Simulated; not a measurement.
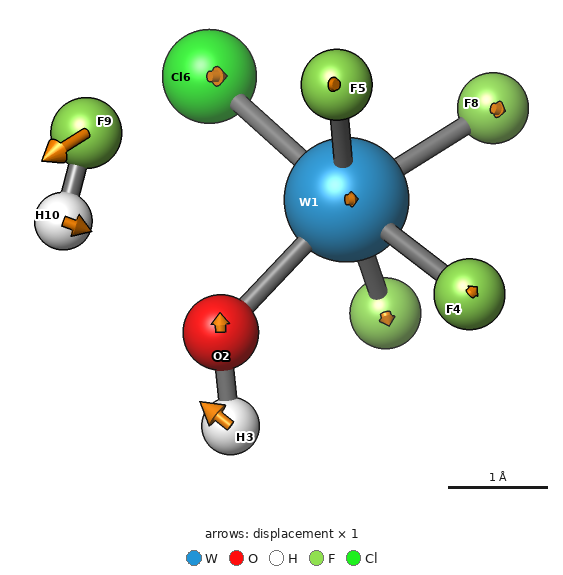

A relaxation of WH₂OClF₅. The starting structure is drawn; orange arrows show the displacements, at their true length. The two geometries are superimposed by the best rigid fit.

Style: ball-and-stick. Shown at a tilt.

The run was meant to prepare an end point of a later path (reaction) calculation, from a guessed geometry; whether the relaxed structure still is that end point isn't judged here.

These are results of RKS PBE/def2-SVP, not measurements.

Input file:
```yaml
crystal:
  periodic: [false, false, false]
  atoms:
    - { symbol: W, position_ang: [-0.11691, -0.074061, -0.046523] }
    - { symbol: O, position_ang: [-0.324136, -0.085537, 1.862963] }
    - { symbol: H, position_ang: [0.045094, -0.76973, 2.455698] }
    - { symbol: F, position_ang: [1.747432, -0.018072, 0.258048] }
    - { symbol: F, position_ang: [0.022526, 1.742707, -0.420429] }
    - { symbol: Cl, position_ang: [-2.346902, -0.171667, -0.571726] }
    - { symbol: F, position_ang: [-0.031639, -1.949679, 0.144918] }
    - { symbol: F, position_ang: [0.346529, -0.465406, -1.817114] }
    - { symbol: F, position_ang: [-1.781357, 2.032827, 1.423771] }
    - { symbol: H, position_ang: [-1.545737, 1.705117, 2.263794] }
basis:
  gaussian: { orbitals: def2-SVP }
hamiltonian:
  xc: pbe
relax:
  f_tol: 0.03
  max_steps: 50
output:
  orbitals: {}
```

Command:
```bash
dft run input.yaml --threads 4 --pin off --max-ram 5120MiB --backend cpu --events-out ev --progress --plain --runs-dir out
```

Which element moves most?

Answer. Fluorine: up to 0.66 Å, against 0.42 Å for hydrogen.

Describe the change and its energy.

Answer. Over 12 geometry steps the energy falls by 4.20 kcal/mol. The largest force component goes from 0.54 to 0.0085 eV/Å. The largest move after the best rigid fit is that of F9, 0.66 Å. Largest moves by element: F 0.66 Å, H 0.42 Å, Cl 0.23 Å, O 0.21 Å, W 0.14 Å. Among the contacts that change: W1–F9 3.061 → 3.732 Å, W1–O2 1.921 → 1.908 Å, W1–F4 1.890 → 1.880 Å, F9–H10 0.932 → 0.942 Å. Bond angles that change, for instance: O2–W1–F5 102.3° → 91.8°, F5–W1–F8 89.7° → 96.2°, O2–W1–F8 165.0° → 171.2°. The run took 39 s on 4 threads of Arm Neoverse V1, with other jobs on the host, peak memory 0.22 GiB.

Limits of the set-up: the start holds two separate molecules, 2.2 Å apart at their closest, whose relative position is a soft coordinate and is computed without a dispersion correction.
